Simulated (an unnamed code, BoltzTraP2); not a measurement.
**LuAlN2 (invented, alpha-NaFeO2 type): deformation potentials from strained cells**

Wanted: volume and shear deformation potentials of LuAlN2 (invented, alpha-NaFeO2 type), with elastic constants from the same runs. The cell was relaxed beforehand at this level; its volume lies 9.8 % over that of the starting entry.

Method: DFT PBE, scalar-relativistic, plane waves, PAW, in the unnamed code.

**1. Starting point**

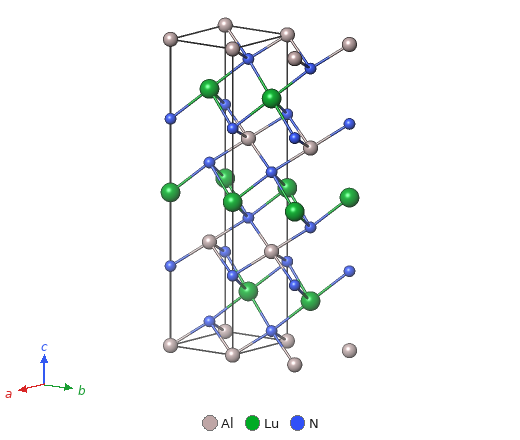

The cell as given, from a free direction (aluminium light grey, lutetium green, nitrogen blue). 1×2×1 cells are drawn. This picture shows the conventional cell, with its axes. Bonds to atoms that aren't drawn are left out. Some periodic images of atoms are drawn too.

**2. Tight relaxation**

The runs that follow take small differences, which need a base closer to rest than an ordinary relaxation gives.

input.yaml

```yaml
crystal:
  lattice:
    - [1.5821895508, 0.9134777332, 5.0866159749]
    - [-1.5821895508, 0.9134777332, 5.0866159749]
    - [0.0, -1.826954956, 5.0866160665]
  atoms:
    - { symbol: Al, position: [1.0, 0.0, 0.0] }
    - { symbol: Lu, position: [0.5, 0.5, 0.5] }
    - { symbol: "N", position: [0.2594544134, 0.2594544134, 0.2594544134] }
    - { symbol: "N", position: [0.7405455866, 0.7405455866, 0.7405455866] }
kpoints:
  mp_grid: { grid: [12, 12, 12] }
hamiltonian:
  xc: pbe
scf:
  occupations: { method: fixed }
output:
  forces: true
  stress: true
  eigenvalues: true
relax:
  adjacent_minimum: "off"
  f_tol: 0.001
  max_steps: 60
  cell: { stress_tol: 0.01 }
```

Launch:

```
dft run input.yaml --threads 2 --pin off --max-ram 5120MiB --backend cpu --events-out ev --progress --plain --runs-dir out
```

Numbers of over 12 decimals in the logs are rounded to 6 here.

Output:

```text
[...]
cell:  # Å, volume = 44.1141 Å³
    - [1.582238, 0.913506, 5.086788]
    - [-1.582238, 0.913506, 5.086788]
    - [0, -1.827011, 5.086788]
  atoms:
    - { symbol: Al, position: [1.0, -5.551115123125783e-17, 0.0] }
    - { symbol: Lu, position: [0.500000, 0.500000, 0.5] }
    - { symbol: N, position: [0.259458, 0.259458, 0.259458] }
    - { symbol: N, position: [0.740542, 0.740542, 0.740542] }
[key lines of the parts left out:]
SCF converged after 8 iterations
Free energy (F): -16043.099535 eV
Fermi energy:    14.749912 eV
P = ⅓ Tr σ = -0.0035 GPa (-0.035 kbar)
```

Run time: 8.3 s. Hardware: 2 threads of AMD EPYC 9R45, shared host; peak memory 0.51 GiB.

Little changed from the start: no atom moved by 0.005 Å and no cell edge by 0.1 %.

Numbers from this step:

```yaml
free_energy: -16043.0995 eV
pressure: -0.003515 GPa
energy_per_atom: -4010.7749 eV
volume_per_atom: 11.03 Å³
vbm_k: 0, 0, 0
cbm_k: 0, -0.5, -0.5
gap_on_the_ground_state_mesh: 0.6910 eV
direct_gap_on_the_ground_state_mesh: 2.209 eV
```

**3. Curvature at the band edges**

Central differences along 13 directions give the curvature at each extremum. Two step lengths are used, which the caption names.

input.yaml

```yaml
crystal:
  lattice:
    - [1.582237731, 0.91350555, 5.0867876139]
    - [-1.582237731, 0.91350555, 5.0867876139]
    - [0.0, -1.8270105897, 5.0867877055]
  atoms:
    - { symbol: Al, position: [1.0, 0.0, 0.0] }
    - { symbol: Lu, position: [0.5, 0.5, 0.5] }
    - { symbol: "N", position: [0.2594583933, 0.2594583933, 0.2594583933] }
    - { symbol: "N", position: [0.7405416067, 0.7405416067, 0.7405416067] }
kpoints:
  mp_grid: { grid: [12, 12, 12] }
hamiltonian:
  xc: pbe
scf:
  occupations: { method: gaussian, width: 0.01 }
  n_extra_bands: 10
output:
  eigenvalues: true
  eigenstates:
    kpoints:
      - [0.0, -0.5, -0.5]
      - [0.002014568, -0.502014568, -0.5]
      - [0.001163111, -0.498836889, -0.502326222]
      - [0.006476699, -0.493523301, -0.493523301]
      - [0.002246958, -0.50060207, -0.501644887]
      - [0.00060207, -0.502246958, -0.498355113]
      - [0.006004232, -0.496844797, -0.495420282]
      - [-0.003155203, -0.506004232, -0.504579718]
      [... 98 more points cut here ...]
checkpoint:
  read: start.run
  write: ck
  compress: false
  write_wavefunctions: false
  write_every: 100000
```

Output:

```text
Warning: checkpoint.read: basis.xc_grid differs: saved 2, current 1 (points along each axis for each point of the dense box; where the key is left out runs that use forces, runs that use the stress, dielectric runs by a finite field, finite-displacement phonons, runs of phonons.displacement_patterns under a GGA or a meta-GGA, phonons by method: dfpt, dielectric runs by the response, runs on support functions, runs on [...]
[...]
--- Band table (eV; the first three rows and the last of 189) ---
  k-point 0: bands = [... 15 lower, 12.2420, 14.2485, 14.2485, 14.7499, 17.4807, 19.0402, 19.0523, 19.0523, ... 6 higher]
  k-point 1: bands = [... 15 lower, 12.2509, 13.7314, 14.1288, 14.5685, 17.8394, 18.6793, 19.3047, 19.3182, ... 6 higher]
  k-point 2: bands = [... 15 lower, 12.2116, 12.7298, 13.9074, 14.0626, 18.1312, 18.4499, 19.9568, 20.0801, ... 6 higher]
  k-point 188: bands = [... 15 lower, 12.6261, 12.6261, 13.7549, 13.7549, 17.8182, 19.4058, 19.4058, 19.6941, ... 6 higher]
[key lines of the parts left out:]
SCF converged after 6 iterations
Free energy (F): -16043.099546 eV
Fermi energy:    15.095337 eV
```

Wall time 3.4 s (2 threads); peak memory 0.5 GiB; 6.4 s of CPU time.

Numbers from this step:

| Property | Result |
| --- | --- |
| gap | 0.691 eV |
| least direct gap at the extrema | 2.208 eV |

Principal masses from central differences at 0.008 and 0.03 1/Å; none where several bands meet, where no mass tensor could be fitted or where the gap at the point is too small for a parabola. Band extrema:

| band | point | k1 | k2 | k3 | valleys in the zone | degeneracy | E - E_VBM (eV) | direct gap there (eV) | m1 (m_e) | m2 (m_e) | m3 (m_e) | DOS mass of one valley (m_e) | conductivity mass (m_e) | non-parabolicity (1/eV) |
| --- | --- | --- | --- | --- | --- | --- | --- | --- | --- | --- | --- | --- | --- | --- |
| conduction | F | 0 | -0.5 | -0.5 | 3 | 1 | 0.691 | 2.208 | 0.194 | 0.238 | 1.22 | 0.383 | 0.295 | - |
| valence | Γ | 0 | 0 | 0 | 1 | 1 | 0 | 2.731 | 0.19 | 0.858 | 0.86 | 0.519 | 0.395 | - |

The refined gap is 0.691 eV, within a few meV of the value on the ground-state mesh. Spin–orbit coupling is left out, and with these heavy atoms it can move the edges and change the masses.

**4. Strained cell: uniform, +0.5 %**

Uniform scaling of the cell gives the volume potentials and the stiffness against it.

The cell differs from the one that the last finished run ended in (a 5.405 → 5.432 Å, b 5.405 → 5.432 Å, c 5.405 → 5.432 Å).

input.yaml

```yaml
crystal:
  lattice:
    - [1.5901489196, 0.9180730777, 5.112221552]
    - [-1.5901489196, 0.9180730777, 5.112221552]
    - [0.0, -1.8361456427, 5.1122216441]
  atoms:
    - { symbol: Al, position: [1.0, 0.0, 0.0] }
    - { symbol: Lu, position: [0.5, 0.5, 0.5] }
    - { symbol: "N", position: [0.2594583933, 0.2594583933, 0.2594583933] }
    - { symbol: "N", position: [0.7405416067, 0.7405416067, 0.7405416067] }
kpoints:
  mp_grid: { grid: [9, 9, 9] }
hamiltonian:
  xc: pbe
scf:
  occupations: { method: gaussian, width: 0.01 }
  n_extra_bands: 7
output:
  forces: true
  stress: true
  eigenvalues: true
  eigenstates:
    kpoints: [[0.0, 0.5, 0.5], [0.5, 0.0, 0.5], [0.5, 0.5, 0.0], [0.0, 0.0, 0.0]]
  write_potential: true
  volumetric_format: npy
relax:
  adjacent_minimum: "off"
  f_tol: 0.002
  max_steps: 30
```

Output:

```text
[...]
--- Relaxed structure (3 steps of the walk, 3 accepted, 0 SCFs on fresh bases) ---
  F+E_penalty+E_count = -16043.09328683 eV   max|allowed force component| = 8.911e-6 eV/Å
  atoms:
    - { symbol: Al, position: [1.0, 5.551115123125783e-17, 0.0] }
    - { symbol: Lu, position: [0.500000, 0.500000, 0.5] }
    - { symbol: N, position: [0.259313, 0.259313, 0.259313] }
    - { symbol: N, position: [0.740687, 0.740687, 0.740687] }
[key lines of the parts left out:]
SCF converged after 7 iterations
Free energy (F): -16043.093287 eV
Fermi energy:    14.889536 eV
P = ⅓ Tr σ = -2.8706 GPa (-28.706 kbar)
```

Wall time 4.5 s (2 threads); peak memory 0.43 GiB.

Hardly anything moved in the relaxation; the energy changed by under 0.2 meV an atom.

From the run's Fermi level; bands 1 to 19 are filled. Levels at the listed points:

| k1 | k2 | k3 | band 17 (eV) | band 18 (eV) | band 19 (eV) | band 20 (eV) | band 21 (eV) | band 22 (eV) |
| --- | --- | --- | --- | --- | --- | --- | --- | --- |
| 0 | 0.5 | 0.5 | -2.727 | -2.496 | -1.923 | 0.3384 | 4.315 | 5.521 |
| 0.5 | 0 | 0.5 | -2.727 | -2.496 | -1.923 | 0.3384 | 4.315 | 5.521 |
| 0.5 | 0.5 | 0 | -2.727 | -2.496 | -1.923 | 0.3384 | 4.315 | 5.521 |
| 0 | 0 | 0 | -0.902 | -0.902 | -0.4136 | 2.215 | 3.853 | 3.889 |

The pressure is -2.87 GPa.

**5. Strained cell: uniform, -0.5 %**

The same strain reversed: the difference of the two runs gives the linear term.

The cell differs from the one that the last finished run ended in (a 5.432 → 5.378 Å, b 5.432 → 5.378 Å, c 5.432 → 5.378 Å).

Changes to input.yaml since step 4:

```diff
@@ -2,5 +2,5 @@
   lattice:
-    - [1.5901489196, 0.9180730777, 5.112221552]
-    - [-1.5901489196, 0.9180730777, 5.112221552]
-    - [0.0, -1.8361456427, 5.1122216441]
+    - [1.5743265423, 0.9089380222, 5.0613536758]
+    - [-1.5743265423, 0.9089380222, 5.0613536758]
+    - [0.0, -1.8178755368, 5.061353767]
   atoms:
```

Output:

```text
[...]
Crystal: 4 atoms, lattice volume = 43.456 Å³
Basis set: ecut = 420 eV, 833 PW (Γ), FFT grids on a1−a2, a2, −a2+a3, exchange–correlation on 48×72×48 points (8 copies of the dense FFT grid, shifted against one another)
Bands: 26, of which v1, the nominal top of the filled ones, is band 19 counted from 1 (18 counted from 0)
Symmetry: 12 space group operations
[...]
--- Relaxed structure (3 steps of the walk, 3 accepted, 0 SCFs on fresh bases) ---
  F+E_penalty+E_count = -16043.09308198 eV   max|allowed force component| = 3.406e-6 eV/Å
  atoms:
    - { symbol: Al, position: [1.000000, 0.0, 0.0] }
    - { symbol: Lu, position: [0.5, 0.5, 0.5] }
    - { symbol: N, position: [0.259599, 0.259599, 0.259599] }
    - { symbol: N, position: [0.740401, 0.740401, 0.740401] }
[key lines of the parts left out:]
SCF converged after 6 iterations
Free energy (F): -16043.093082 eV
Fermi energy:    15.381624 eV
P = ⅓ Tr σ = 3.0698 GPa (30.698 kbar)
```

Wall time 4.3 s (2 threads); peak memory 0.44 GiB.

Hardly anything moved in the relaxation; the energy changed by under 0.2 meV an atom.

From the run's Fermi level; bands 1 to 19 are filled. Levels at the listed points:

| k1 | k2 | k3 | band 17 (eV) | band 18 (eV) | band 19 (eV) | band 20 (eV) | band 21 (eV) | band 22 (eV) |
| --- | --- | --- | --- | --- | --- | --- | --- | --- |
| 0 | 0.5 | 0.5 | -2.779 | -2.485 | -1.878 | 0.2757 | 4.601 | 5.75 |
| 0.5 | 0 | 0.5 | -2.779 | -2.485 | -1.878 | 0.2757 | 4.601 | 5.75 |
| 0.5 | 0.5 | 0 | -2.779 | -2.485 | -1.878 | 0.2757 | 4.601 | 5.75 |
| 0 | 0 | 0 | -0.868 | -0.868 | -0.3532 | 2.477 | 3.949 | 3.949 |

The pressure is 3.07 GPa.

**6. Strained cell: along x, +0.5 %**

A stretch along x gives the potentials and stresses for that axis.

Changes to input.yaml since step 5:

```diff
@@ -2,5 +2,5 @@
   lattice:
-    - [1.5743265423, 0.9089380222, 5.0613536758]
-    - [-1.5743265423, 0.9089380222, 5.0613536758]
-    - [0.0, -1.8178755368, 5.061353767]
+    - [1.5901489196, 0.91350555, 5.0867876139]
+    - [-1.5901489196, 0.91350555, 5.0867876139]
+    - [0.0, -1.8270105897, 5.0867877055]
   atoms:
```

Output:

```text
[...]
Crystal: 4 atoms, lattice volume = 44.335 Å³
Basis set: ecut = 420 eV, 845 PW (Γ), FFT grids on a1−a2, a2, −a2+a3, exchange–correlation on 48×80×48 points (8 copies of the dense FFT grid, shifted against one another)
Bands: 26, of which v1, the nominal top of the filled ones, is band 19 counted from 1 (18 counted from 0)
Symmetry: 4 space group operations
[...]
--- Relaxed structure (3 steps of the walk, 3 accepted, 0 SCFs on fresh bases) ---
  F+E_penalty+E_count = -16043.09805853 eV   max|allowed force component| = 8.241e-4 eV/Å
  atoms:
    - { symbol: Al, position: [1.0, 5.551115123125783e-17, 1.1102230246251565e-16] }
    - { symbol: Lu, position: [0.5, 0.5, 0.500000] }
    - { symbol: N, position: [0.258765, 0.258765, 0.260665] }
    - { symbol: N, position: [0.741235, 0.741235, 0.739335] }
[key lines of the parts left out:]
SCF converged after 6 iterations
Free energy (F): -16043.098059 eV
Fermi energy:    15.060075 eV
P = ⅓ Tr σ = -0.9645 GPa (-9.645 kbar)
```

Elapsed: 9.9 s, on 2 threads; peak memory 0.53 GiB.

No atom moved by 0.005 Å in the relaxation.

From the run's Fermi level; bands 1 to 19 are filled. Levels at the listed points:

| k1 | k2 | k3 | band 17 (eV) | band 18 (eV) | band 19 (eV) | band 20 (eV) | band 21 (eV) | band 22 (eV) |
| --- | --- | --- | --- | --- | --- | --- | --- | --- |
| 0 | 0.5 | 0.5 | -2.729 | -2.497 | -1.908 | 0.3155 | 4.417 | 5.594 |
| 0.5 | 0 | 0.5 | -2.729 | -2.497 | -1.908 | 0.3155 | 4.417 | 5.594 |
| 0.5 | 0.5 | 0 | -2.75 | -2.531 | -1.908 | 0.3251 | 4.378 | 5.564 |
| 0 | 0 | 0 | -0.908 | -0.9034 | -0.3913 | 2.305 | 3.853 | 3.888 |

**7. Strained cell: along x, -0.5 %**

The opposite sign, so that central differences cancel the even orders.

Changes to input.yaml since step 6:

```diff
@@ -2,4 +2,4 @@
   lattice:
-    - [1.5901489196, 0.91350555, 5.0867876139]
-    - [-1.5901489196, 0.91350555, 5.0867876139]
+    - [1.5743265423, 0.91350555, 5.0867876139]
+    - [-1.5743265423, 0.91350555, 5.0867876139]
     - [0.0, -1.8270105897, 5.0867877055]
```

Output:

```text
[...]
Crystal: 4 atoms, lattice volume = 43.894 Å³
Basis set: ecut = 420 eV, 833 PW (Γ), FFT grids on a1−a2, a2, −a2+a3, exchange–correlation on 48×80×48 points (8 copies of the dense FFT grid, shifted against one another)
Bands: 26, of which v1, the nominal top of the filled ones, is band 19 counted from 1 (18 counted from 0)
Symmetry: 4 space group operations
[...]
--- Relaxed structure (3 steps of the walk, 3 accepted, 0 SCFs on fresh bases) ---
  F+E_penalty+E_count = -16043.09798419 eV   max|allowed force component| = 1.491e-3 eV/Å
  atoms:
    - { symbol: Al, position: [1.0, 0.0, 0.0] }
    - { symbol: Lu, position: [0.5, 0.5, 0.500000] }
    - { symbol: N, position: [0.260145, 0.260145, 0.258245] }
    - { symbol: N, position: [0.739855, 0.739855, 0.741755] }
[key lines of the parts left out:]
SCF converged after 6 iterations
Free energy (F): -16043.097984 eV
Fermi energy:    15.202815 eV
P = ⅓ Tr σ = 0.9958 GPa (9.958 kbar)
```

Run time: 9.7 s. Hardware: 2 threads; peak memory 0.52 GiB.

No atom moved by 0.005 Å in the relaxation.

From the run's Fermi level; bands 1 to 19 are filled. Levels at the listed points:

| k1 | k2 | k3 | band 17 (eV) | band 18 (eV) | band 19 (eV) | band 20 (eV) | band 21 (eV) | band 22 (eV) |
| --- | --- | --- | --- | --- | --- | --- | --- | --- |
| 0 | 0.5 | 0.5 | -2.764 | -2.481 | -1.889 | 0.3042 | 4.502 | 5.68 |
| 0.5 | 0 | 0.5 | -2.764 | -2.481 | -1.889 | 0.3042 | 4.502 | 5.68 |
| 0.5 | 0.5 | 0 | -2.744 | -2.446 | -1.89 | 0.2937 | 4.543 | 5.71 |
| 0 | 0 | 0 | -0.8623 | -0.8572 | -0.3702 | 2.389 | 3.897 | 3.934 |

[end of part 1 of 2]

[Launcher and loader lines and one remark on files are left out of these logs.]

[Logs are printed without paths, hosts, clocks, repeated set-up lines and the standing remarks that a program may print on its own settings, such as how far it seeks lower states.]

[Hosts, paths, dates, database ids (printed as entryN), source tags and the programs' standing remarks are cut or masked in the printed files.]
